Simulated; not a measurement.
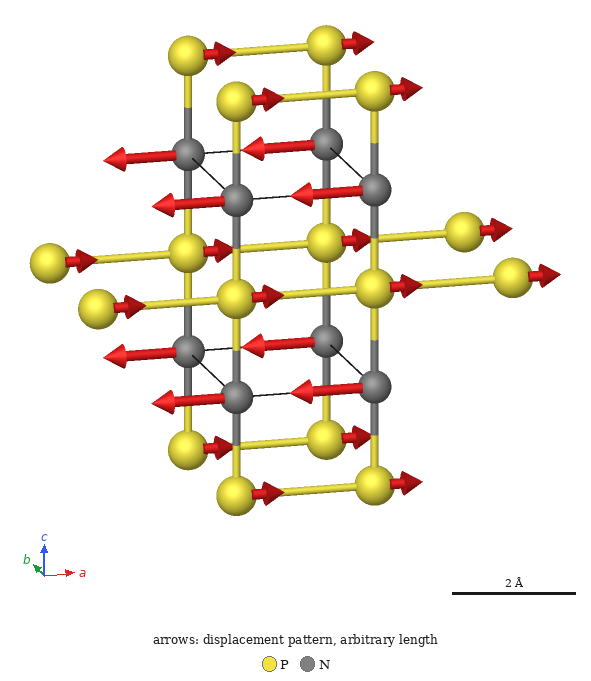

Normal modes of crystalline PN (a generated structure), at the zone centre. The optical levels lie at 140, 277, 908 cm⁻¹. One mode is drawn. The red arrows give the relative displacements of the atoms. The picture is a ball-and-stick view of the cell of the calculation, seen slightly off an axis.

Theory: DFT PBE+D3(BJ), scalar-relativistic, plane waves, PAW. Settings: plane-wave cutoff 420 eV; k-point mesh 18 × 14 × 12; occupations fermi dirac; smearing width 0.15 eV; no spin polarisation.

The frequencies depend somewhat on the k-mesh and the smearing.

**To which level does it belong?**

The level at 277 cm⁻¹. This is the B₃u mode, optical level 2 of 3, counted from below, infrared-active by symmetry. The N sublattice moves against the P sublattice, along a; the P–P, N–P bond lengths don't change to first order, so for these it is a bending, tilting or sliding motion; the kinetic energy is shared as N 69 %, P 31 %. The crystal is a metal, so free carriers screen the infrared response.

The PBE+D3(BJ) phonon run behind this took 56 s of wall time on one thread (processor not recorded). The program was a development build.
